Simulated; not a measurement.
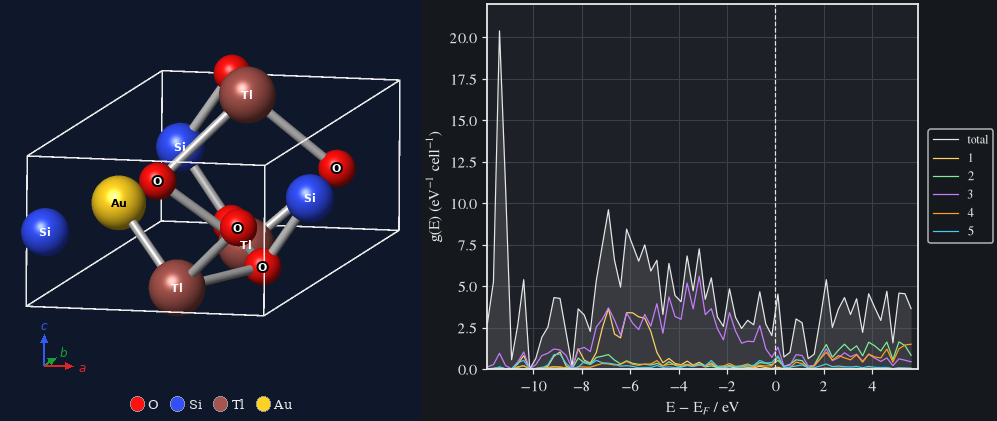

Density of states, beside the structure. Energies are counted from the Fermi level. The partial curves are projected on Löwdin-orthogonalised atomic shells.

The material is Tl₂Si₂AuO₅ (defect cell), 10 atoms in the cell, cell charge −2 e; a = 5.22 Å, b = 8.86 Å, c = 3.21 Å, α = 88.84°, β = 88.49°, γ = 88.71°.

DFT with PBE, PAW plane waves, no spin polarisation, 4×2×6 k mesh, Fermi-Dirac smearing of 0.1 eV.

### The numbered curves are projections. Which is which? The candidates: Au 5d, O 2p, Si 3p, Tl 6p, Tl 6s.

1 is Au 5d; 2 is Si 3p; 3 is O 2p; 4 is Tl 6p; 5 is Tl 6s.

### Metal or insulator, and how many states lie at the Fermi level?

It is a metal. The density of states at the Fermi level isn't well fixed here: it changes fast, and within 0.3 eV it runs from 1.5 to 4.5 per eV and cell.

The electron count is odd and the run has no spin polarisation, so a magnetic state may lie lower. The atoms aren't at rest in this cell (largest force 10.7 eV/Å), so the relaxed material can differ. The cell carries a charge of -2 e on a uniform background. Spin-orbit coupling is left out, which matters for Tl and Au.

The run behind this (10 atoms in its input) took 28 s (wall time) on 2 threads (processor not recorded). The program was a development build.
